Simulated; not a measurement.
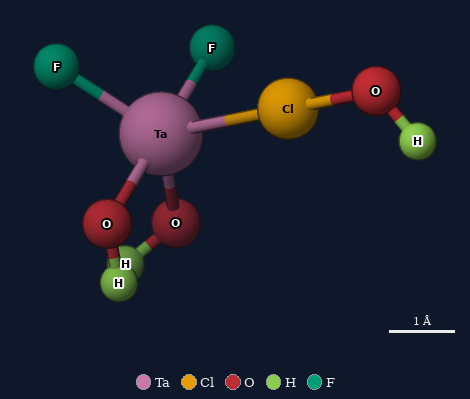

Figure 1. The structure as given in the input (ball-and-stick view, seen at a tilt). Sticks mark near contacts.

## Geometry relaxation, with input and output: TaH$_{3}$ClO$_{3}$F$_{2}$ (part 1 of 2)

- system: TaH$_{3}$ClO$_{3}$F$_{2}$, multiplicity 2
- method: UKS PBE/def2-SVP

The input holds or restrains some coordinates. It belongs to a series of runs on one base structure; here: pulled along the bonds that form and break, towards end B.

## Input
```yaml
crystal:
  periodic: [false, false, false]
  atoms:
    - { symbol: Ta, position_ang: [0.0, 0.0, 0.0] }
    - { symbol: Cl, position_ang: [2.72, 0.0, 0.0] }
    - { symbol: O, position_ang: [0.0, 0.0, 2.02] }
    - { symbol: H, position_ang: [-0.2547, -0.9174, 2.3571] }
    - { symbol: F, position_ang: [0.0, 0.0, -1.93] }
    - { symbol: F, position_ang: [-0.965, 1.6714, 0.0] }
    - { symbol: O, position_ang: [-1.01, -1.7493, 0.0] }
    - { symbol: H, position_ang: [-1.6563, -1.7655, 0.776] }
    - { symbol: O, position_ang: [4.61, 0.0, 0.0] }
    - { symbol: H, position_ang: [4.9471, -0.9152, 0.2625] }
magnetization:
  spin_polarized: true
  initial_magnetization: 1
basis:
  gaussian: { orbitals: def2-SVP }
hamiltonian:
  xc: pbe
relax:
  f_tol: 0.15
  max_steps: 25
  restrain:
    - { distance: [1, 8], at: 1.59, k: 30.0 }
    - { distance: [0, 1], at: 3.67, k: 30.0 }
output:
  orbitals: {}
```

Launched with:
```bash
dft run input.yaml --threads 4 --pin off --max-ram 5120MiB --backend cpu --events-out ev --progress --plain --runs-dir out
```

## Log
```
The last accepted step is kept in [file] (removed where the run ends without a failure and the disk answers)
Engine: dft, aarch64-unknown-linux-gnu
Functional definition: PBE
  parameter kappa = 0.804
  parameter beta = 0.06672455060314922
  exchange = pbe_x(kappa = kappa, mu = beta*pi^2/3)
  correlation = pbe_c(beta = beta)
1398 factors; their error is unknown
mean field evaluation 1: about -25650.4777 eV, gradient 7.7e1 eV
mean field evaluation 2: about -25104.2618 eV, gradient 2.7e2 eV
mean field evaluation 4: about -25642.9271 eV, gradient 7.8e1 eV
mean field evaluation 8: about -25673.3601 eV, gradient 3.1e-2 eV
mean field evaluation 16: about -25673.0663 eV, gradient 1.8e0 eV
mean field -25673.29259861 eV, -943.4761010163 hartree, gradient 1.1e-5 eV, S^2 0.756486; 3 other end points of the search recorded, 0 dependent functions left out
the calculation of the forces begins
reference -25673.29266623 eV, -943.4761035012 hartree; 38, 37 occupied and 97, 98 virtual orbitals, 1398 factors
relax step   1: F+E_penalty+E_count = -25673.29259861 eV  Δ(F+E_penalty+E_count) = +0.000e0 eV  max|allowed force component| = 2.947e0 eV/Å  E_restraint = 14.88750000 eV  max|allowed force component, restraints' pulls added| = 3.455e1 eV/Å  Δτ_max = 0.0000 Å  (98 SCF iters, accepted)
  distance Cl 1 - O 8 = 1.8900 Å
  distance Ta 0 - Cl 1 = 2.7200 Å
these checks for a lower state are left out or cut short: starts, cluster_reference, orbital_swaps, neighbouring_geometries, increment
1398 factors; their error is unknown
mean field evaluation 32: about -25673.0349 eV, gradient 1.3e-5 eV
mean field -25673.03489452 eV, -943.4666305654 hartree, gradient 1.3e-5 eV, S^2 0.753676; 0 other end points of the search recorded, 0 dependent functions left out
[... from here on the field's lines of each further geometry are left out, up to the last ...]
relax step   2: F+E_penalty+E_count = -25673.03489452 eV  Δ(F+E_penalty+E_count) = +2.577e-1 eV  max|allowed force component| = 1.827e0 eV/Å  E_restraint = 5.22233895 eV  max|allowed force component, restraints' pulls added| = 1.973e1 eV/Å  Δτ_max = 0.1950 Å  (46 SCF iters, accepted)
relax step   3: F+E_penalty+E_count = -25672.63407662 eV  Δ(F+E_penalty+E_count) = +4.008e-1 eV  max|allowed force component| = 4.443e0 eV/Å  E_restraint = 0.54460515 eV  max|allowed force component, restraints' pulls added| = 3.949e0 eV/Å  Δτ_max = 0.1948 Å  (47 SCF iters, accepted)
relax step   4: F+E_penalty+E_count = -25673.09071110 eV  Δ(F+E_penalty+E_count) = -4.566e-1 eV  max|allowed force component| = 2.315e0 eV/Å  E_restraint = 0.06600020 eV  max|allowed force component, restraints' pulls added| = 1.604e0 eV/Å  Δτ_max = 0.1942 Å  (39 SCF iters, accepted)
relax step   5: F+E_penalty+E_count = -25673.24989448 eV  Δ(F+E_penalty+E_count) = -1.592e-1 eV  max|allowed force component| = 2.217e0 eV/Å  E_restraint = 0.07315185 eV  max|allowed force component, restraints' pulls added| = 1.077e0 eV/Å  Δτ_max = 0.1949 Å  (42 SCF iters, accepted)
relax step   6: F+E_penalty+E_count = -25673.35695396 eV  Δ(F+E_penalty+E_count) = -1.071e-1 eV  max|allowed force component| = 2.219e0 eV/Å  E_restraint = 0.07486841 eV  max|allowed force component, restraints' pulls added| = 5.171e-1 eV/Å  Δτ_max = 0.2000 Å  (39 SCF iters, accepted)
relax step   7: F+E_penalty+E_count = -25673.41606315 eV  Δ(F+E_penalty+E_count) = -5.911e-2 eV  max|allowed force component| = 2.291e0 eV/Å  E_restraint = 0.07450704 eV  max|allowed force component, restraints' pulls added| = 7.835e-1 eV/Å  Δτ_max = 0.1948 Å  (41 SCF iters, accepted)
relax step   8: F+E_penalty+E_count = -25673.48273335 eV  Δ(F+E_penalty+E_count) = -6.667e-2 eV  max|allowed force component| = 2.032e0 eV/Å  E_restraint = 0.09068242 eV  max|allowed force component, restraints' pulls added| = 3.696e-1 eV/Å  Δτ_max = 0.2000 Å  (40 SCF iters, accepted)
relax step   9: F+E_penalty+E_count = -25673.51314987 eV  Δ(F+E_penalty+E_count) = -3.042e-2 eV  max|allowed force component| = 2.150e0 eV/Å  E_restraint = 0.08233542 eV  max|allowed force component, restraints' pulls added| = 1.686e-1 eV/Å  Δτ_max = 0.2000 Å  (40 SCF iters, accepted)
relax step  10: F+E_penalty+E_count = -25673.52087430 eV  Δ(F+E_penalty+E_count) = -7.724e-3 eV  max|allowed force component| = 2.157e0 eV/Å  E_restraint = 0.08181473 eV  max|allowed force component, restraints' pulls added| = 1.688e-1 eV/Å  Δτ_max = 0.0510 Å  (35 SCF iters, accepted)
relax step  11: F+E_penalty+E_count = -25673.51681873 eV  Δ(F+E_penalty+E_count) = +4.056e-3 eV  max|allowed force component| = 2.492e0 eV/Å  E_restraint = 0.07619377 eV  max|allowed force component, restraints' pulls added| = 1.018e0 eV/Å  Δτ_max = 0.1945 Å  (42 SCF iters, accepted)
relax step  12: F+E_penalty+E_count = -25673.52654324 eV  Δ(F+E_penalty+E_count) = -9.725e-3 eV  max|allowed force component| = 2.461e0 eV/Å  E_restraint = 0.07676115 eV  max|allowed force component, restraints' pulls added| = 8.955e-1 eV/Å  Δτ_max = 0.0375 Å  (36 SCF iters, accepted)
relax step  13: F+E_penalty+E_count = -25673.58577400 eV  Δ(F+E_penalty+E_count) = -5.923e-2 eV  max|allowed force component| = 1.985e0 eV/Å  E_restraint = 0.10658139 eV  max|allowed force component, restraints' pulls added| = 7.463e-1 eV/Å  Δτ_max = 0.1923 Å  (43 SCF iters, accepted)
relax step  14: F+E_penalty+E_count = -25673.58730990 eV  Δ(F+E_penalty+E_count) = -1.536e-3 eV  max|allowed force component| = 2.010e0 eV/Å  E_restraint = 0.10365967 eV  max|allowed force component, restraints' pulls added| = 6.940e-1 eV/Å  Δτ_max = 0.0379 Å  (35 SCF iters, accepted)
relax step  15: F+E_penalty+E_count = -25673.57618772 eV  Δ(F+E_penalty+E_count) = +1.112e-2 eV  max|allowed force component| = 2.272e0 eV/Å  E_restraint = 0.11403576 eV  max|allowed force component, restraints' pulls added| = 1.316e0 eV/Å  Δτ_max = 0.1988 Å  (41 SCF iters, rejected (line search))
relax step  16: F+E_penalty+E_count = -25673.58857041 eV  Δ(F+E_penalty+E_count) = -1.261e-3 eV  max|allowed force component| = 2.149e0 eV/Å  E_restraint = 0.09058794 eV  max|allowed force component, restraints' pulls added| = 3.319e-1 eV/Å  Δτ_max = 0.0994 Å  (34 SCF iters, accepted)
relax step  17: F+E_penalty+E_count = -25673.58639661 eV  Δ(F+E_penalty+E_count) = +2.174e-3 eV  max|allowed force component| = 2.215e0 eV/Å  E_restraint = 0.08159223 eV  max|allowed force component, restraints' pulls added| = 1.183e-1 eV/Å  Δτ_max = 0.0995 Å  (36 SCF iters, accepted)
relax step  18: F+E_penalty+E_count = -25673.60798683 eV  Δ(F+E_penalty+E_count) = -2.159e-2 eV  max|allowed force component| = 2.052e0 eV/Å  E_restraint = 0.12359347 eV  max|allowed force component, restraints' pulls added| = 1.047e0 eV/Å  Δτ_max = 0.1462 Å  (42 SCF iters, rejected (line search))
relax step  19: F+E_penalty+E_count = -25673.59610293 eV  Δ(F+E_penalty+E_count) = -9.706e-3 eV  max|allowed force component| = 2.175e0 eV/Å  E_restraint = 0.08965936 eV  max|allowed force component, restraints' pulls added| = 2.298e-1 eV/Å  Δτ_max = 0.0727 Å  (35 SCF iters, accepted)
the calculation of the forces begins
reference -25673.58445881 eV, -943.4868266807 hartree; 38, 37 occupied and 97, 98 virtual orbitals, 1398 factors
relax step  20: F+E_penalty+E_count = -25673.58439325 eV  Δ(F+E_penalty+E_count) = +1.171e-2 eV  max|allowed force component| = 2.219e0 eV/Å  E_restraint = 0.07690677 eV  max|allowed force component, restraints' pulls added| = 1.471e-1 eV/Å  Δτ_max = 0.0750 Å  (36 SCF iters, accepted)
  distance Cl 1 - O 8 = 1.6615 Å
  distance Ta 0 - Cl 1 = 3.6656 Å
1398 factors; their error is unknown
mean field evaluation 192: about -25673.5844 eV, gradient 1.7e-3 eV
```

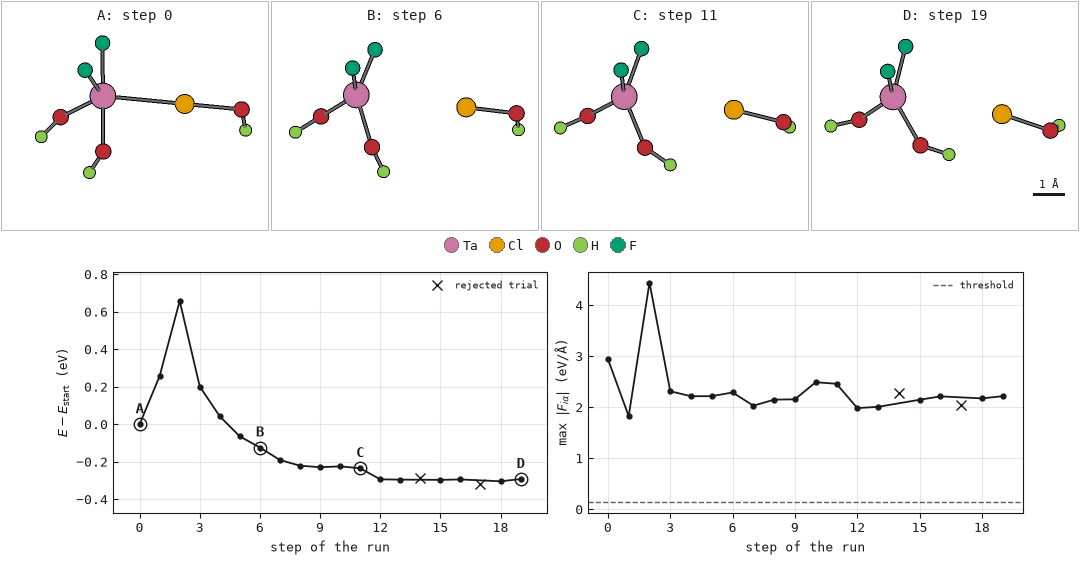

Figure 2. Frames of the restrained relaxation (ball-and-stick view, seen at a tilt) above the curves, on which the letters mark them (the first geometry is step 0 here and step 1 in the log).

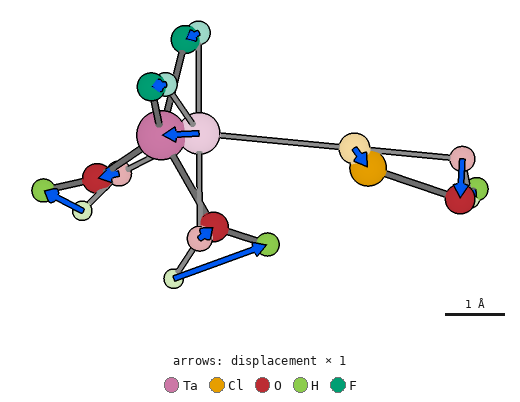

Figure 3. Start (faint) and end (solid) with the displacements as blue arrows, at true length (ball-and-stick view, seen at a tilt). The two geometries are laid on each other by the best rigid fit. The energy falls by 0.292 eV in 19 geometry steps. The largest force component goes from 2.9 to 2.2 eV/Å. The line search rejected the trial steps at points 14, 17 (counted from 0) and went back. The atom that moves furthest after the best rigid fit is H4 (1.73 Å). Largest moves by element: H 1.73 Å, O 0.71 Å, Ta 0.66 Å, Cl 0.43 Å, F 0.30 Å. Distances before and after: Ta1–Cl2 2.720 → 3.666 Å, Cl2–O9 1.890 → 1.661 Å, Ta1–O3 2.020 → 1.900 Å, O7–H8 1.010 → 0.971 Å. Bonds break: Ta1–Cl2 (2.72 → 3.67 Å). Among the angles that change: O3–Ta1–F5 180.0° → 138.9°, Ta1–O7–H8 109.5° → 143.0°, Ta1–O3–H4 109.5° → 131.6°. (Atoms are counted from 1 in the order of the input.)

```
mean field -25673.58439325 eV, -943.4868242715 hartree, gradient 1.4e-5 eV, S^2 0.751739; 2 other end points of the search recorded, 0 dependent functions left out
the calculation of the forces begins
reference -25673.58445881 eV, -943.4868266807 hartree; 38, 37 occupied and 97, 98 virtual orbitals, 1398 factors
Total energy: -25673.58445881 eV, -943.4868266807 hartree
Atom 0 at    -0.649980    -0.040465     0.079686 Å, force     0.278120     0.007895    -0.007756 eV/Å
Atom 1 at     3.007548    -0.228936     0.233879 Å, force    -2.218644    -0.054138    -0.606728 eV/Å
Atom 2 at     0.250950    -0.039698     1.752159 Å, force     0.024752    -0.014223    -0.001986 eV/Å
Atom 3 at     1.202028    -0.064391     1.977760 Å, force    -0.028296     0.009848    -0.007525 eV/Å
Atom 4 at    -0.232459     0.024009    -1.770662 Å, force    -0.016097    -0.014098     0.018057 eV/Å
Atom 5 at    -1.220936     1.764938     0.122236 Å, force    -0.049960     0.020522     0.002805 eV/Å
Atom 6 at    -1.386688    -1.789585     0.103355 Å, force    -0.114094    -0.026740     0.008981 eV/Å
Atom 7 at    -2.222720    -2.277694     0.174678 Å, force     0.052118     0.006129    -0.011586 eV/Å
Atom 8 at     4.603551    -0.179064     0.692976 Å, force     2.103765     0.055306     0.606862 eV/Å
Atom 9 at     5.039807    -0.845115     0.119533 Å, force    -0.031664     0.009500    -0.001126 eV/Å
Dipole moment:     0.022454    -0.662383     0.106077 e Å
```

## Trajectory as extended XYZ (Å, eV, eV/Å), 20 frames, from step=1 to step=20
```
10
Properties=species:S:1:pos:R:3:forces:R:3 step=1 energy=-25673.29260
Ta    0.0000    0.0000    0.0000   -0.7271  -0.0056   0.6029
Cl    2.7200    0.0000    0.0000   -2.9471  -0.1785  -0.0075
O     0.0000    0.0000    2.0200   -0.5778  -1.7100  -1.4950
H    -0.2547   -0.9174    2.3571    0.6050   1.3728  -0.0035
F     0.0000    0.0000   -1.9300    0.1696  -0.1920   0.8701
F    -0.9650    1.6714    0.0000    0.9707  -1.3293   0.0454
O    -1.0100   -1.7493    0.0000    0.3987   2.0307   1.1596
H    -1.6563   -1.7655    0.7760    0.7235  -0.1750  -1.1167
O     4.6100    0.0000    0.0000    2.1631  -0.5756   0.1567
H     4.9471   -0.9152    0.2625   -0.7786   0.7625  -0.2120
10
Properties=species:S:1:pos:R:3:forces:R:3 step=2 energy=-25673.03490
Ta   -0.1949   -0.0042    0.0044    0.8607  -0.2387   0.0806
Cl    2.9036   -0.0014   -0.0004   -1.8184  -0.2448   0.0501
O    -0.0095   -0.0123    2.0013   -0.5147  -1.0825  -1.2293
H    -0.2493   -0.9093    2.3609    0.5762   0.8508   0.1057
F    -0.0024   -0.0026   -1.9199    0.1726  -0.1429   0.8216
F    -0.9707    1.6785    0.0006   -0.2692   0.7431   0.0810
O    -1.0138   -1.7418    0.0075   -0.4534   0.3095   0.9220
H    -1.6542   -1.7692    0.7693    0.2167  -0.4189  -0.7644
O     4.6405    0.0002   -0.0002    1.8267  -0.2694   0.0713
H     4.9418   -0.9138    0.2622   -0.5972   0.4936  -0.1387
10
Properties=species:S:1:pos:R:3:forces:R:3 step=3 energy=-25672.63408
Ta   -0.3812   -0.0021    0.0001    1.7631   0.2284  -0.1808
Cl    3.0984   -0.0061    0.0001   -4.4429   0.1002  -0.0260
O    -0.0245   -0.0257    1.9663   -0.4776  -0.4260  -1.2170
H    -0.2293   -0.8990    2.3677    0.4627   0.3385   0.1506
F     0.0048   -0.0058   -1.8995    0.0342  -0.1189   0.9138
F    -0.9992    1.7313    0.0040   -0.6196   1.4549   0.1051
O    -1.0388   -1.7632    0.0227   -0.5954  -0.8100   0.3117
H    -1.6736   -1.7955    0.7634   -0.4156  -0.6603  -0.0823
O     4.6959    0.0027   -0.0011    4.1150  -0.3000   0.0823
H     4.9386   -0.9125    0.2619    0.1763   0.1931  -0.0575
10
Properties=species:S:1:pos:R:3:forces:R:3 step=4 energy=-25673.09071
Ta   -0.4850    0.0284   -0.0034    0.4115   0.0268  -0.0738
Cl    3.1736    0.0324    0.0020   -2.3151   0.0645   0.0022
O    -0.0988    0.0139    1.9058   -0.0719  -1.6040   0.2375
H    -0.0455   -0.8875    2.3641    0.2129   1.5532  -0.5643
F     0.0332   -0.0213   -1.8432    0.0800  -0.0894   0.3258
F    -1.0931    1.8085    0.0133   -0.1306   0.1665   0.0274
O    -1.1299   -1.7870    0.0413   -0.4252   0.3294   0.4529
H    -1.8272   -1.9082    0.7255    0.0860  -0.3742  -0.4093
O     4.8281   -0.0198    0.0049    2.1127   0.0689  -0.0319
H     5.0357   -0.9353    0.2752    0.0397  -0.1417   0.0336
10
Properties=species:S:1:pos:R:3:forces:R:3 step=5 energy=-25673.24989
Ta   -0.5069    0.0367    0.0094    0.0925  -0.0927  -0.0042
Cl    3.1641    0.0302    0.0115   -2.2174   0.0513   0.0008
O    -0.1193    0.0195    1.9020    0.2623  -1.0773   0.2244
H     0.1398   -0.8271    2.3629   -0.0795   1.0577  -0.3405
F     0.0908   -0.0459   -1.7970    0.0767  -0.0530   0.1557
F    -1.1308    1.8177    0.0163   -0.0353   0.0209  -0.0003
O    -1.1761   -1.7723    0.0416   -0.4150   0.3282   0.3651
H    -1.9257   -1.9724    0.6480    0.2629  -0.1749  -0.4074
O     4.8231   -0.0208    0.0141    2.0562  -0.0572   0.0171
H     5.0321   -0.9416    0.2768   -0.0033  -0.0030  -0.0106
```

The PBE/def2-SVP relaxation behind this (10 atoms in its input) took 73 s of wall time on 4 threads of Arm Neoverse V1, with a peak memory of 0.25 GiB. The host was shared, and the program was a development build.
